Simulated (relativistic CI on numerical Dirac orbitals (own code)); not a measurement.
# Relativistic CI calculation, with input and output: Os⁷⁺

Os⁷⁺. Computed at this level: Dirac-Coulomb-Breit CI, KLI orbitals optimised for each configuration, model QED (radiative potential, 1s self-energy scaled to tabulated hydrogen-like ionisation energies), valence Slater integrals scaled by 0.85, one configuration in a parametric crystal field (relativistic CI on numerical Dirac orbitals, in-house).

Input:
```
atom Os  Z=76  charge=7  electrons=69
nucleus A=192  rms_radius_fm=5.4126
hamiltonian dirac-coulomb  breit=on  qed=on  c_scale=1
orbitals kli  potential=per-configuration
slater_scale 0.85
correlation none
mixing on
configurations
  [Xe] 4f14 5d
end
crystal_field Oh 10Dq=23250
```

Hardware: 1 CPU thread, shared host.

The program writes its results to a structured record and prints no log; tables and figures of this report are taken from that record.

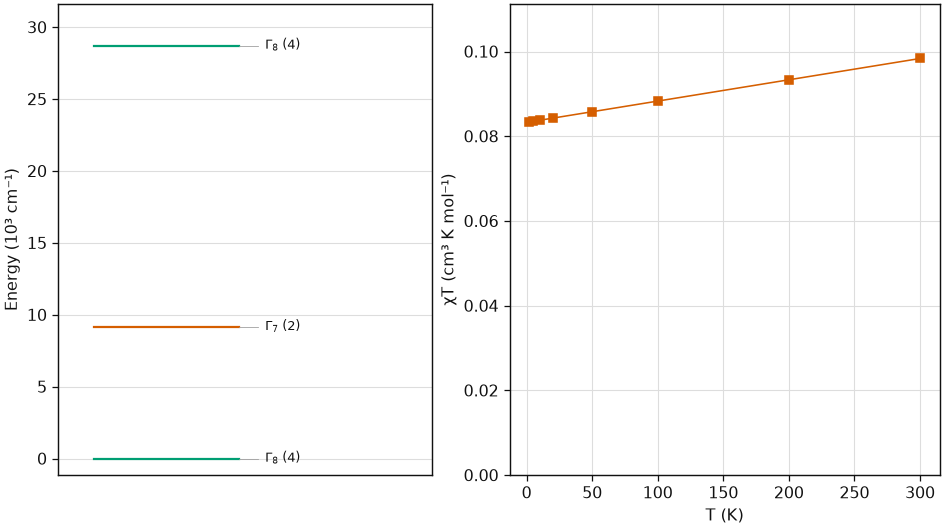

Fig. 1: Crystal-field levels of Os⁷⁺ (osmium, Z = 76) (5d) in a cubic field. Labels give the double-group representation and, in brackets, the degeneracy; the lowest 3 of 3 levels are drawn. One open-shell configuration in a parametric field without covalency; powder susceptibility by Van Vleck's formula. Octahedral, |10Dq| = 23,250 cm⁻¹. The ground level is Γ₈, a quartet, with total spin S = 0.50 (from expectation values). The next level lies at 9,160 cm⁻¹ (Γ₇). The field lowers the ground state by 5,610 cm⁻¹ against the free ion. χT is 0.0834 cm³ K mol⁻¹ at 2 K, 0.0858 at 50 K and 0.0984 at 300 K, an effective moment of 0.89 μB at room temperature.

Key numbers:

```tsv
quantity	value
outcome	converged
levels computed	3
```
